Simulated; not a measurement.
# Bands of 1T-TiO₂ monolayer along high-symmetry lines

1T-TiO₂ monolayer, a = 2.922 Å in the plane. The bands below were calculated with the RPBE functional (a plane-wave cutoff of 420 eV and 18 × 18 × 1 k-points). Zero is the top of the valence band.

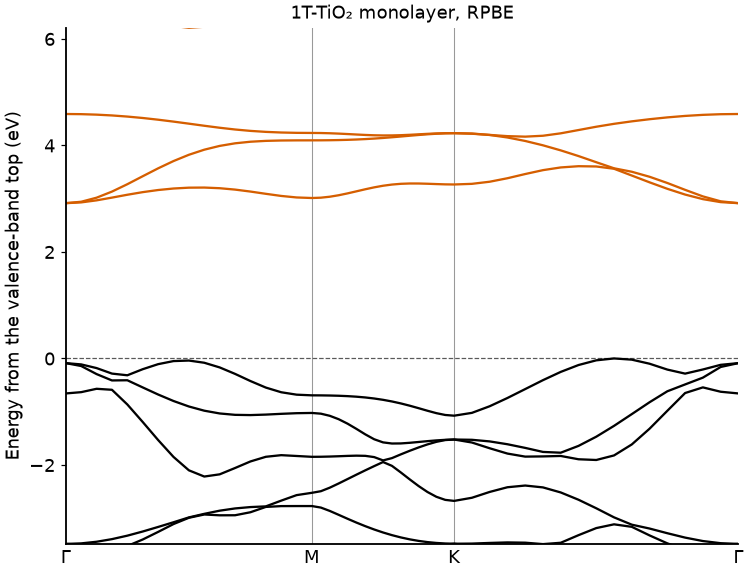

## Questions

1. Where on the path is the highest filled state?
2. Where does the lowest empty state lie?
3. Is the gap on this path direct, and how large is it?

## Answers

1. Between Γ and K (about 44 % of the way from Γ).
2. At Γ.
3. Indirect, 2.92 eV; the smallest vertical gap is 3.00 eV.

RPBE as a rule gives too small a gap, so the measured one is probably larger.

Run time: 15 s on 2 threads of Intel Xeon 6975P-C (Granite Rapids), shared host (SCF, bands and DOS, RPBE-D3(BJ), TiO2, 3 atoms, k-mesh 18×18×1, cutoff 420 eV).
